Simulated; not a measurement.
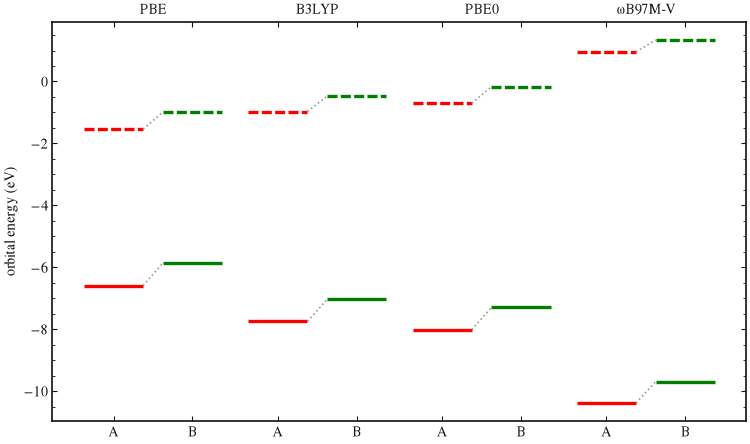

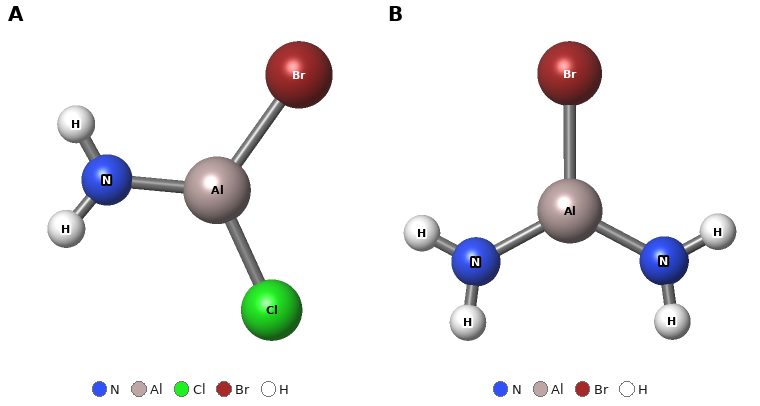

One change: A, AlNH₂BrCl (SMILES [NH2][Al]([Cl])[Br]), becomes B, AlN₂H₄Br (SMILES [NH2][Al]([NH2])[Br]). Cl on Al is replaced by NH₂. HOMO (solid) and LUMO (dashed) computed in def2-TZVPP at PBE0-D4/def2-TZVP geometries, both minima by their frequencies, gas phase. Empty levels above zero depend strongly on the basis.

What does the change do to HOMO and LUMO?

Answer. PBE: the HOMO rises by 0.73 eV, the LUMO rises by 0.55 eV, and the separation goes from 5.06 to 4.87 eV. B3LYP: the HOMO rises by 0.71 eV, the LUMO rises by 0.50 eV, and the separation goes from 6.78 to 6.57 eV. PBE0: the HOMO rises by 0.71 eV, the LUMO rises by 0.53 eV, and the separation goes from 7.31 to 7.12 eV. ωB97M-V: the HOMO rises by 0.69 eV, the LUMO rises by 0.38 eV, and the separation goes from 11.34 to 11.03 eV.

Do the functionals agree on the effect?

Answer. They agree on the direction for both levels; the HOMO shift lies between 0.69 and 0.73 eV and the LUMO shift between 0.38 and 0.55 eV, while the separations themselves differ by up to 6.3 eV between functionals.
